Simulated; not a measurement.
Run report: TiNH$_{4}$F$_{3}$, molecular dynamics (part 1 of 3)

TiNH$_{4}$F$_{3}$, computed with RKS PBE0-D4/def2-SVP.

It belongs to a series of runs on one base structure; here: dynamics from the highest image of the converged band. Figures and captions count atoms from 1; the log counts them from 0 in places.

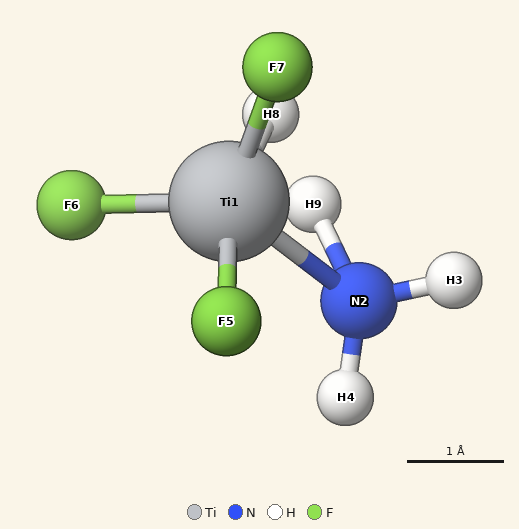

The starting structure (ball-and-stick view, seen at a tilt; atoms are numbered from 1 in the order of the input). Sticks mark near contacts.

**Input file**
```yaml
crystal:
  periodic: [false, false, false]
  atoms:
    - { symbol: Ti, position_ang: [-0.261769, -0.073696, 0.113659] }
    - { symbol: "N", position_ang: [-0.15326, 0.065956, 2.140532] }
    - { symbol: H, position_ang: [-0.244549, -0.783482, 2.695995] }
    - { symbol: H, position_ang: [0.593738, 0.654306, 2.510664] }
    - { symbol: F, position_ang: [1.477622, -0.16746, -0.021379] }
    - { symbol: F, position_ang: [-0.577827, 1.387886, -0.754614] }
    - { symbol: F, position_ang: [-0.798101, -1.548649, -0.611976] }
    - { symbol: H, position_ang: [-2.040164, 0.157187, 0.950216] }
    - { symbol: H, position_ang: [-1.360691, 0.318651, 1.718804] }
basis:
  gaussian: { orbitals: def2-SVP }
hamiltonian:
  xc: pbe0
  dispersion: d4
md:
  timestep: 0.5
  n_steps: 200
  ensemble: nve
  temperature: 100.0
  initial_velocities: maxwell_boltzmann
  seed: 7545
```

Launch command:
```bash
dft run input.yaml --threads 2 --pin off --max-ram 3072MiB --backend cpu --events-out ev --progress --plain --runs-dir out
```

**Output**
```
Engine: dft, x86_64-unknown-linux-gnu
Functional definition: PBE0
  parameter a = 0.25
  parameter kappa = 0.804
  parameter beta = 0.06672455060314922
  exchange = (1 - a)*pbe_x(kappa = kappa, mu = beta*pi^2/3) + a*exact_x
  correlation = pbe_c(beta = beta)
1198 factors; integrals over basis functions are off by at most 3.6e-4 eV
mean field evaluation 1: about -32788.6954 eV, gradient 7.8e1 eV
mean field evaluation 2: about -32556.8004 eV, gradient 3.8e2 eV
mean field evaluation 4: about -32799.5379 eV, gradient 1.7e1 eV
mean field evaluation 8: about -32800.1491 eV, gradient 4.4e-1 eV
mean field evaluation 16: about -32800.1983 eV, gradient 2.2e-4 eV
mean field -32800.19827644 eV, -1205.3850538863 hartree, gradient 4.6e-5 eV, S^2 0.000000; 0 other end points of the search recorded, 0 dependent functions left out
the calculation of the forces begins
reference -32800.19835503 eV, -1205.3850567745 hartree; 30, 30 occupied and 77, 77 virtual orbitals, 1198 factors
md step     0: t =     0.00 fs  T =   100.0 K  F+E_penalty+E_count = -32800.32954720 eV  E_kin = 0.090482 eV  conserved = -32800.23906520 eV  (30 SCF iters)
these checks for a lower state are left out or cut short: starts, cluster_reference, orbital_swaps, neighbouring_geometries, increment
1198 factors; integrals over basis functions are off by at most 3.6e-4 eV
mean field -32800.19727299 eV, -1205.3850170100 hartree, gradient 1.4e-5 eV, S^2 0.000000; 0 other end points of the search recorded, 0 dependent functions left out
the calculation of the forces begins
reference -32800.19735159 eV, -1205.3850198986 hartree; 30, 30 occupied and 77, 77 virtual orbitals, 1198 factors
md step     1: t =     0.50 fs  T =    98.4 K  F+E_penalty+E_count = -32800.32806139 eV  E_kin = 0.089015 eV  conserved = -32800.23904666 eV  (29 SCF iters)
[... from here on the SCF iterations and repeated set-up lines of each step are left out, up to the last step ...]
md step     2: t =     1.00 fs  T =    93.9 K  F+E_penalty+E_count = -32800.32400103 eV  E_kin = 0.085007 eV  conserved = -32800.23899359 eV  (29 SCF iters)
md step     3: t =     1.50 fs  T =    87.6 K  F+E_penalty+E_count = -32800.31819890 eV  E_kin = 0.079274 eV  conserved = -32800.23892453 eV  (29 SCF iters)
md step     4: t =     2.00 fs  T =    80.5 K  F+E_penalty+E_count = -32800.31173133 eV  E_kin = 0.072866 eV  conserved = -32800.23886527 eV  (29 SCF iters)
md step     5: t =     2.50 fs  T =    73.7 K  F+E_penalty+E_count = -32800.30552528 eV  E_kin = 0.066690 eV  conserved = -32800.23883496 eV  (29 SCF iters)
md step     6: t =     3.00 fs  T =    67.7 K  F+E_penalty+E_count = -32800.30006352 eV  E_kin = 0.061227 eV  conserved = -32800.23883646 eV  (29 SCF iters)
md step     7: t =     3.50 fs  T =    62.4 K  F+E_penalty+E_count = -32800.29533994 eV  E_kin = 0.056484 eV  conserved = -32800.23885560 eV  (29 SCF iters)
md step     8: t =     4.00 fs  T =    57.7 K  F+E_penalty+E_count = -32800.29107275 eV  E_kin = 0.052202 eV  conserved = -32800.23887084 eV  (29 SCF iters)
md step     9: t =     4.50 fs  T =    53.2 K  F+E_penalty+E_count = -32800.28703187 eV  E_kin = 0.048165 eV  conserved = -32800.23886646 eV  (28 SCF iters)
md step    10: t =     5.00 fs  T =    49.1 K  F+E_penalty+E_count = -32800.28328664 eV  E_kin = 0.044447 eV  conserved = -32800.23883928 eV  (28 SCF iters)
md step    11: t =     5.50 fs  T =    45.8 K  F+E_penalty+E_count = -32800.28025746 eV  E_kin = 0.041459 eV  conserved = -32800.23879891 eV  (29 SCF iters)
md step    12: t =     6.00 fs  T =    44.0 K  F+E_penalty+E_count = -32800.27857080 eV  E_kin = 0.039809 eV  conserved = -32800.23876149 eV  (28 SCF iters)
md step    13: t =     6.50 fs  T =    44.3 K  F+E_penalty+E_count = -32800.27880803 eV  E_kin = 0.040066 eV  conserved = -32800.23874233 eV  (28 SCF iters)
md step    14: t =     7.00 fs  T =    47.0 K  F+E_penalty+E_count = -32800.28126341 eV  E_kin = 0.042513 eV  conserved = -32800.23875037 eV  (30 SCF iters)
md step    15: t =     7.50 fs  T =    52.0 K  F+E_penalty+E_count = -32800.28580262 eV  E_kin = 0.047018 eV  conserved = -32800.23878487 eV  (30 SCF iters)
md step    16: t =     8.00 fs  T =    58.6 K  F+E_penalty+E_count = -32800.29187236 eV  E_kin = 0.053037 eV  conserved = -32800.23883553 eV  (30 SCF iters)
md step    17: t =     8.50 fs  T =    66.1 K  F+E_penalty+E_count = -32800.29866450 eV  E_kin = 0.059780 eV  conserved = -32800.23888480 eV  (29 SCF iters)
md step    18: t =     9.00 fs  T =    73.5 K  F+E_penalty+E_count = -32800.30539465 eV  E_kin = 0.066482 eV  conserved = -32800.23891298 eV  (36 SCF iters)
md step    19: t =     9.50 fs  T =    80.4 K  F+E_penalty+E_count = -32800.31161117 eV  E_kin = 0.072706 eV  conserved = -32800.23890557 eV  (36 SCF iters)
md step    20: t =    10.00 fs  T =    86.8 K  F+E_penalty+E_count = -32800.31741914 eV  E_kin = 0.078559 eV  conserved = -32800.23886035 eV  (33 SCF iters)
md step    21: t =    10.50 fs  T =    93.6 K  F+E_penalty+E_count = -32800.32351151 eV  E_kin = 0.084721 eV  conserved = -32800.23879044 eV  (36 SCF iters)
md step    22: t =    11.00 fs  T =   102.0 K  F+E_penalty+E_count = -32800.33096670 eV  E_kin = 0.092247 eV  conserved = -32800.23871942 eV  (36 SCF iters)
md step    23: t =    11.50 fs  T =   113.0 K  F+E_penalty+E_count = -32800.34088847 eV  E_kin = 0.102218 eV  conserved = -32800.23867042 eV  (37 SCF iters)
md step    24: t =    12.00 fs  T =   127.5 K  F+E_penalty+E_count = -32800.35405742 eV  E_kin = 0.115402 eV  conserved = -32800.23865508 eV  (37 SCF iters)
md step    25: t =    12.50 fs  T =   146.0 K  F+E_penalty+E_count = -32800.37075978 eV  E_kin = 0.132089 eV  conserved = -32800.23867079 eV  (37 SCF iters)
md step    26: t =    13.00 fs  T =   168.1 K  F+E_penalty+E_count = -32800.39083482 eV  E_kin = 0.152126 eV  conserved = -32800.23870845 eV  (37 SCF iters)
md step    27: t =    13.50 fs  T =   193.5 K  F+E_penalty+E_count = -32800.41382938 eV  E_kin = 0.175065 eV  conserved = -32800.23876435 eV  (38 SCF iters)
md step    28: t =    14.00 fs  T =   221.3 K  F+E_penalty+E_count = -32800.43908526 eV  E_kin = 0.200240 eV  conserved = -32800.23884506 eV  (38 SCF iters)
md step    29: t =    14.50 fs  T =   250.6 K  F+E_penalty+E_count = -32800.46567629 eV  E_kin = 0.226715 eV  conserved = -32800.23896157 eV  (38 SCF iters)
md step    30: t =    15.00 fs  T =   279.8 K  F+E_penalty+E_count = -32800.49228940 eV  E_kin = 0.253180 eV  conserved = -32800.23910935 eV  (38 SCF iters)
md step    31: t =    15.50 fs  T =   307.3 K  F+E_penalty+E_count = -32800.51731959 eV  E_kin = 0.278072 eV  conserved = -32800.23924783 eV  (38 SCF iters)
md step    32: t =    16.00 fs  T =   331.7 K  F+E_penalty+E_count = -32800.53945610 eV  E_kin = 0.300155 eV  conserved = -32800.23930123 eV  (38 SCF iters)
md step    33: t =    16.50 fs  T =   353.1 K  F+E_penalty+E_count = -32800.55872633 eV  E_kin = 0.319530 eV  conserved = -32800.23919600 eV  (38 SCF iters, 3 dispersion substeps)
md step    34: t =    17.00 fs  T =   374.0 K  F+E_penalty+E_count = -32800.57736085 eV  E_kin = 0.338407 eV  conserved = -32800.23895426 eV  (38 SCF iters, 3 dispersion substeps)
md step    35: t =    17.50 fs  T =   398.5 K  F+E_penalty+E_count = -32800.59931447 eV  E_kin = 0.360578 eV  conserved = -32800.23873665 eV  (38 SCF iters, 3 dispersion substeps)
md step    36: t =    18.00 fs  T =   430.0 K  F+E_penalty+E_count = -32800.62785708 eV  E_kin = 0.389091 eV  conserved = -32800.23876578 eV  (37 SCF iters, 3 dispersion substeps)
md step    37: t =    18.50 fs  T =   467.9 K  F+E_penalty+E_count = -32800.66247566 eV  E_kin = 0.423348 eV  conserved = -32800.23912811 eV  (36 SCF iters, 3 dispersion substeps)
md step    38: t =    19.00 fs  T =   506.3 K  F+E_penalty+E_count = -32800.69779428 eV  E_kin = 0.458129 eV  conserved = -32800.23966577 eV  (31 SCF iters, 3 dispersion substeps)
md step    39: t =    19.50 fs  T =   537.0 K  F+E_penalty+E_count = -32800.72594264 eV  E_kin = 0.485849 eV  conserved = -32800.24009382 eV  (36 SCF iters, 3 dispersion substeps)
md step    40: t =    20.00 fs  T =   553.1 K  F+E_penalty+E_count = -32800.74070975 eV  E_kin = 0.500491 eV  conserved = -32800.24021903 eV  (36 SCF iters, 3 dispersion substeps)
md step    41: t =    20.50 fs  T =   553.0 K  F+E_penalty+E_count = -32800.74042165 eV  E_kin = 0.500384 eV  conserved = -32800.24003797 eV  (36 SCF iters, 3 dispersion substeps)
md step    42: t =    21.00 fs  T =   539.8 K  F+E_penalty+E_count = -32800.72807693 eV  E_kin = 0.488402 eV  conserved = -32800.23967495 eV  (36 SCF iters, 3 dispersion substeps)
md step    43: t =    21.50 fs  T =   519.7 K  F+E_penalty+E_count = -32800.70953752 eV  E_kin = 0.470264 eV  conserved = -32800.23927323 eV  (36 SCF iters, 3 dispersion substeps)
md step    44: t =    22.00 fs  T =   500.0 K  F+E_penalty+E_count = -32800.69134346 eV  E_kin = 0.452411 eV  conserved = -32800.23893203 eV  (36 SCF iters, 3 dispersion substeps)
md step    45: t =    22.50 fs  T =   486.7 K  F+E_penalty+E_count = -32800.67911673 eV  E_kin = 0.440415 eV  conserved = -32800.23870211 eV  (36 SCF iters, 3 dispersion substeps)
md step    46: t =    23.00 fs  T =   484.1 K  F+E_penalty+E_count = -32800.67667679 eV  E_kin = 0.438068 eV  conserved = -32800.23860849 eV  (36 SCF iters, 3 dispersion substeps)
md step    47: t =    23.50 fs  T =   493.9 K  F+E_penalty+E_count = -32800.68559536 eV  E_kin = 0.446931 eV  conserved = -32800.23866405 eV  (36 SCF iters, 3 dispersion substeps)
md step    48: t =    24.00 fs  T =   515.2 K  F+E_penalty+E_count = -32800.70500033 eV  E_kin = 0.466136 eV  conserved = -32800.23886462 eV  (36 SCF iters, 3 dispersion substeps)
md step    49: t =    24.50 fs  T =   544.3 K  F+E_penalty+E_count = -32800.73170210 eV  E_kin = 0.492533 eV  conserved = -32800.23916915 eV  (36 SCF iters, 3 dispersion substeps)
md step    50: t =    25.00 fs  T =   576.3 K  F+E_penalty+E_count = -32800.76092522 eV  E_kin = 0.521445 eV  conserved = -32800.23947985 eV  (36 SCF iters, 3 dispersion substeps)
md step    51: t =    25.50 fs  T =   605.9 K  F+E_penalty+E_count = -32800.78789507 eV  E_kin = 0.548243 eV  conserved = -32800.23965161 eV  (36 SCF iters, 3 dispersion substeps)
md step    52: t =    26.00 fs  T =   630.5 K  F+E_penalty+E_count = -32800.81007362 eV  E_kin = 0.570517 eV  conserved = -32800.23955648 eV  (36 SCF iters, 3 dispersion substeps)
md step    53: t =    26.50 fs  T =   651.8 K  F+E_penalty+E_count = -32800.82898657 eV  E_kin = 0.589782 eV  conserved = -32800.23920449 eV  (36 SCF iters, 3 dispersion substeps)
md step    54: t =    27.00 fs  T =   675.4 K  F+E_penalty+E_count = -32800.84990193 eV  E_kin = 0.611083 eV  conserved = -32800.23881875 eV  (36 SCF iters, 3 dispersion substeps)
md step    55: t =    27.50 fs  T =   707.0 K  F+E_penalty+E_count = -32800.87842485 eV  E_kin = 0.639702 eV  conserved = -32800.23872327 eV  (36 SCF iters, 3 dispersion substeps)
md step    56: t =    28.00 fs  T =   747.9 K  F+E_penalty+E_count = -32800.91576481 eV  E_kin = 0.676695 eV  conserved = -32800.23906992 eV  (32 SCF iters, 3 dispersion substeps)
md step    57: t =    28.50 fs  T =   792.3 K  F+E_penalty+E_count = -32800.95656545 eV  E_kin = 0.716883 eV  conserved = -32800.23968230 eV  (37 SCF iters, 3 dispersion substeps)
md step    58: t =    29.00 fs  T =   830.3 K  F+E_penalty+E_count = -32800.99146316 eV  E_kin = 0.751252 eV  conserved = -32800.24021120 eV  (36 SCF iters, 3 dispersion substeps)
md step    59: t =    29.50 fs  T =   853.0 K  F+E_penalty+E_count = -32801.01221438 eV  E_kin = 0.771796 eV  conserved = -32800.24041826 eV  (37 SCF iters, 3 dispersion substeps)
md step    60: t =    30.00 fs  T =   856.6 K  F+E_penalty+E_count = -32801.01536465 eV  E_kin = 0.775074 eV  conserved = -32800.24029110 eV  (37 SCF iters, 3 dispersion substeps)
md step    61: t =    30.50 fs  T =   842.9 K  F+E_penalty+E_count = -32801.00262475 eV  E_kin = 0.762660 eV  conserved = -32800.23996466 eV  (37 SCF iters, 3 dispersion substeps)
md step    62: t =    31.00 fs  T =   817.2 K  F+E_penalty+E_count = -32800.97897205 eV  E_kin = 0.739385 eV  conserved = -32800.23958706 eV  (38 SCF iters, 3 dispersion substeps)
md step    63: t =    31.50 fs  T =   785.9 K  F+E_penalty+E_count = -32800.95035864 eV  E_kin = 0.711099 eV  conserved = -32800.23925958 eV  (38 SCF iters, 3 dispersion substeps)
md step    64: t =    32.00 fs  T =   754.9 K  F+E_penalty+E_count = -32800.92205152 eV  E_kin = 0.683016 eV  conserved = -32800.23903527 eV  (38 SCF iters, 3 dispersion substeps)
md step    65: t =    32.50 fs  T =   728.1 K  F+E_penalty+E_count = -32800.89769958 eV  E_kin = 0.658758 eV  conserved = -32800.23894118 eV  (37 SCF iters, 3 dispersion substeps)
md step    66: t =    33.00 fs  T =   707.2 K  F+E_penalty+E_count = -32800.87885552 eV  E_kin = 0.639868 eV  conserved = -32800.23898786 eV  (38 SCF iters, 3 dispersion substeps)
md step    67: t =    33.50 fs  T =   691.5 K  F+E_penalty+E_count = -32800.86483102 eV  E_kin = 0.625673 eV  conserved = -32800.23915823 eV  (38 SCF iters, 3 dispersion substeps)
md step    68: t =    34.00 fs  T =   678.2 K  F+E_penalty+E_count = -32800.85304459 eV  E_kin = 0.613659 eV  conserved = -32800.23938513 eV  (38 SCF iters, 3 dispersion substeps)
md step    69: t =    34.50 fs  T =   663.8 K  F+E_penalty+E_count = -32800.84015430 eV  E_kin = 0.600611 eV  conserved = -32800.23954340 eV  (38 SCF iters, 3 dispersion substeps)
md step    70: t =    35.00 fs  T =   646.0 K  F+E_penalty+E_count = -32800.82403063 eV  E_kin = 0.584544 eV  conserved = -32800.23948658 eV  (38 SCF iters, 3 dispersion substeps)
md step    71: t =    35.50 fs  T =   626.4 K  F+E_penalty+E_count = -32800.80591787 eV  E_kin = 0.566768 eV  conserved = -32800.23915023 eV  (38 SCF iters, 3 dispersion substeps)
md step    72: t =    36.00 fs  T =   610.7 K  F+E_penalty+E_count = -32800.79121667 eV  E_kin = 0.552549 eV  conserved = -32800.23866724 eV  (38 SCF iters, 3 dispersion substeps)
md step    73: t =    36.50 fs  T =   606.7 K  F+E_penalty+E_count = -32800.78729974 eV  E_kin = 0.548946 eV  conserved = -32800.23835365 eV  (38 SCF iters, 3 dispersion substeps)
md step    74: t =    37.00 fs  T =   619.2 K  F+E_penalty+E_count = -32800.79878288 eV  E_kin = 0.560306 eV  conserved = -32800.23847717 eV  (31 SCF iters, 3 dispersion substeps)
md step    75: t =    37.50 fs  T =   646.2 K  F+E_penalty+E_count = -32800.82365334 eV  E_kin = 0.584653 eV  conserved = -32800.23900048 eV  (38 SCF iters, 3 dispersion substeps)
md step    76: t =    38.00 fs  T =   678.9 K  F+E_penalty+E_count = -32800.85384838 eV  E_kin = 0.614245 eV  conserved = -32800.23960362 eV  (38 SCF iters, 3 dispersion substeps)
md step    77: t =    38.50 fs  T =   707.3 K  F+E_penalty+E_count = -32800.87994524 eV  E_kin = 0.639976 eV  conserved = -32800.23996973 eV  (38 SCF iters, 3 dispersion substeps)
md step    78: t =    39.00 fs  T =   724.9 K  F+E_penalty+E_count = -32800.89593055 eV  E_kin = 0.655922 eV  conserved = -32800.24000821 eV  (38 SCF iters, 3 dispersion substeps)
md step    79: t =    39.50 fs  T =   730.5 K  F+E_penalty+E_count = -32800.90076336 eV  E_kin = 0.660931 eV  conserved = -32800.23983194 eV  (38 SCF iters, 3 dispersion substeps)
md step    80: t =    40.00 fs  T =   726.4 K  F+E_penalty+E_count = -32800.89686752 eV  E_kin = 0.657263 eV  conserved = -32800.23960487 eV  (38 SCF iters, 3 dispersion substeps)
md step    81: t =    40.50 fs  T =   716.5 K  F+E_penalty+E_count = -32800.88770762 eV  E_kin = 0.648280 eV  conserved = -32800.23942762 eV  (38 SCF iters, 3 dispersion substeps)
md step    82: t =    41.00 fs  T =   703.8 K  F+E_penalty+E_count = -32800.87616501 eV  E_kin = 0.636841 eV  conserved = -32800.23932368 eV  (38 SCF iters, 3 dispersion substeps)
md step    83: t =    41.50 fs  T =   690.5 K  F+E_penalty+E_count = -32800.86402745 eV  E_kin = 0.624744 eV  conserved = -32800.23928314 eV  (38 SCF iters, 3 dispersion substeps)
md step    84: t =    42.00 fs  T =   677.2 K  F+E_penalty+E_count = -32800.85204541 eV  E_kin = 0.612747 eV  conserved = -32800.23929853 eV  (38 SCF iters, 3 dispersion substeps)
md step    85: t =    42.50 fs  T =   663.9 K  F+E_penalty+E_count = -32800.84003862 eV  E_kin = 0.600671 eV  conserved = -32800.23936738 eV  (38 SCF iters, 3 dispersion substeps)
md step    86: t =    43.00 fs  T =   649.3 K  F+E_penalty+E_count = -32800.82699961 eV  E_kin = 0.587531 eV  conserved = -32800.23946865 eV  (38 SCF iters, 3 dispersion substeps)
md step    87: t =    43.50 fs  T =   632.1 K  F+E_penalty+E_count = -32800.81151643 eV  E_kin = 0.571980 eV  conserved = -32800.23953686 eV  (38 SCF iters, 3 dispersion substeps)
md step    88: t =    44.00 fs  T =   611.6 K  F+E_penalty+E_count = -32800.79283536 eV  E_kin = 0.553365 eV  conserved = -32800.23947072 eV  (38 SCF iters, 3 dispersion substeps)
```

Cost: the PBE0-D4/def2-SVP dynamics run behind this (9 atoms in its input) needed 6.7 min of wall time on 2 threads of Intel Xeon 6975P-C (Granite Rapids), with a peak memory of 0.27 GiB. The host was shared, so the time is rough. The program was a development build.
